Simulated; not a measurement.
# Run report: CH₃Br, single-point calculation

System: CH₃Br, multiplicity 3.
Method: CCSD/STO-3G, UHF.

The geometry is that of the parent species in another charge or spin state. The geometry comes from this level: PBE0-D4/def2-TZVP.

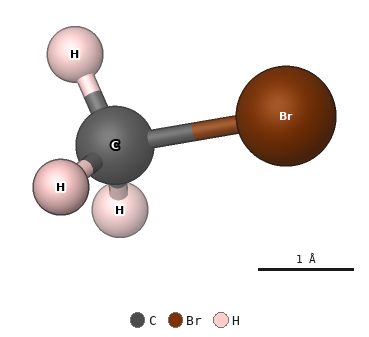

**Figure 1.** The structure as given in the input (ball-and-stick view, seen at a tilt).

**Summary**

```csv
quantity,value
outcome,converged
total energy,−2583.616969 hartree
SCF energy,−2583.553452 hartree
MP2 energy,−2583.597403 hartree
CCSD energy,−2583.616969 hartree
correlation energy,−0.063517 hartree
basis functions,26
T1 diagnostic,0.003
⟨S²⟩,2.007
SCF solution under orbital rotations,stable
hardware,"1 thread of Arm Neoverse V1, 24 GiB of memory available, shared host"
wall time,1.9 s
peak memory,0.088 GiB
```

**Input file**
```yaml
crystal:
  periodic: [false, false, false]
  atoms:
    - {symbol: C, position_ang: [-0.106300, 0.123600, 0.088400]}
    - {symbol: Br, position_ang: [1.001100, -1.164400, -0.833200]}
    - {symbol: H, position_ang: [0.516500, 0.973700, 0.351300]}
    - {symbol: H, position_ang: [-0.506300, -0.354100, 0.978000]}
    - {symbol: H, position_ang: [-0.905000, 0.421200, -0.584500]}
basis:
  gaussian: {orbitals: STO-3G}
magnetization: {spin_polarized: true, initial_magnetization: 2}
correlation: {method: ccsd, frozen_orbitals: {Br: 9, C: 1, H: 0}}
accuracy: high
scf: {omitted_lower_state_checks: [cluster_reference, increment]}
```

Launch command:
```bash
dft run run.yaml --threads 1 --pin off --max-ram 2610MiB --events-out events.jsonl --progress --plain --runs-dir runs
```

**The program's output**
```
Functional definition: HF
  name "HF"
  exchange = exact_x
  correlation = 0
these checks for a lower state are left out or cut short: cluster_reference, increment
361 factors; integrals over basis functions are off by at most 4.0e-8 eV
mean field evaluation 1: about -70301.0246 eV, gradient 6.7e0 eV
mean field evaluation 2: about -70301.1773 eV, gradient 6.7e0 eV
mean field evaluation 4: about -70302.0438 eV, gradient 1.0e0 eV
mean field evaluation 8: about -70302.0709 eV, gradient 1.0e-2 eV
mean field evaluation 16: about -70302.0709 eV, gradient 3.9e-4 eV
mean field evaluation 32: about -70302.0709 eV, gradient 1.4e-5 eV
mean field evaluation 64: about -70302.0709 eV, gradient 1.2e-2 eV
mean field evaluation 96: about -70302.0709 eV, gradient 1.9e-4 eV
mean field -70302.07086840 eV, -2583.5534519587 hartree, gradient 8.7e-9 eV, S^2 2.006653; 4 other end points of the search recorded, 0 dependent functions left out
10 core orbitals not correlated: weight in the atoms' cores, before any rotation towards them, 1.000 or more for the frozen orbitals, at most 0.000 for the correlated occupied ones
reference -70302.07086840 eV, -2583.5534519587 hartree; 13, 11 occupied and 3, 5 virtual orbitals, 361 factors
second order -1.19595982 eV of doubles, -0.00000000 eV of singles
cycle   1  -1.53281306 eV  change   -3.4e-1 eV  update   4.2e-2
cycle   2  -1.71280273 eV  change   -1.8e-1 eV  update   1.8e-2
cycle   3  -1.72625577 eV  change   -1.3e-2 eV  update   5.4e-3
cycle   4  -1.72876250 eV  change   -2.5e-3 eV  update   1.5e-3
cycle   5  -1.72826526 eV  change    5.0e-4 eV  update   2.4e-4
cycle   6  -1.72836846 eV  change   -1.0e-4 eV  update   6.7e-5
cycle   7  -1.72838865 eV  change   -2.0e-5 eV  update   2.1e-5
cycle   8  -1.72837601 eV  change    1.3e-5 eV  update   7.9e-6
cycle   9  -1.72838071 eV  change   -4.7e-6 eV  update   2.1e-6
cycle  10  -1.72838084 eV  change   -1.3e-7 eV  update   1.1e-6
cycle  11  -1.72838122 eV  change   -3.8e-7 eV  update   6.5e-7
cycle  12  -1.72838069 eV  change    5.3e-7 eV  update   3.7e-7
cycle  13  -1.72838077 eV  change   -8.1e-8 eV  update   2.0e-7
cycle  14  -1.72838089 eV  change   -1.2e-7 eV  update   1.1e-7
cycle  15  -1.72838087 eV  change    2.3e-8 eV  update   4.9e-8
cycle  16  -1.72838086 eV  change    2.6e-9 eV  update   3.2e-8
cycle  17  -1.72838086 eV  change    8.7e-9 eV  update   2.9e-8
cycle  18  -1.72838086 eV  change   -1.0e-9 eV  update   2.8e-8
cycle  19  -1.72838070 eV  change    1.6e-7 eV  update   4.9e-8
cycle  20  -1.72838063 eV  change    6.4e-8 eV  update   3.0e-8
cycle  21  -1.72838063 eV  change    5.5e-9 eV  update   2.8e-8
cycle  22  -1.72838063 eV  change   -1.6e-9 eV  update   2.7e-8
cycle  23  -1.72838063 eV  change   -1.6e-9 eV  update   2.7e-8
cycle  24  -1.72838063 eV  change  -5.1e-10 eV  update   2.7e-8
cycle  25  -1.72838063 eV  change  -1.5e-10 eV  update   2.7e-8
cycle  26  -1.72838063 eV  change   5.1e-10 eV  update   2.7e-8
cycle  27  -1.72838063 eV  change   -2.2e-9 eV  update   2.7e-8
cycle  28  -1.72838064 eV  change   -2.4e-9 eV  update   2.6e-8
cycle  29  -1.72838064 eV  change   -1.5e-9 eV  update   2.4e-8
cycle  30  -1.72838063 eV  change    3.9e-9 eV  update   2.0e-8
cycle  31  -1.72838063 eV  change    2.8e-9 eV  update   1.1e-8
cycle  32  -1.72838063 eV  change  -5.6e-10 eV  update   4.2e-9
cycle  33  -1.72838063 eV  change  -2.3e-10 eV  update   1.5e-9
Total energy: -70303.79924904 eV, -2583.6169687754 hartree
Checks for a lower state left out: cluster_reference, increment
```
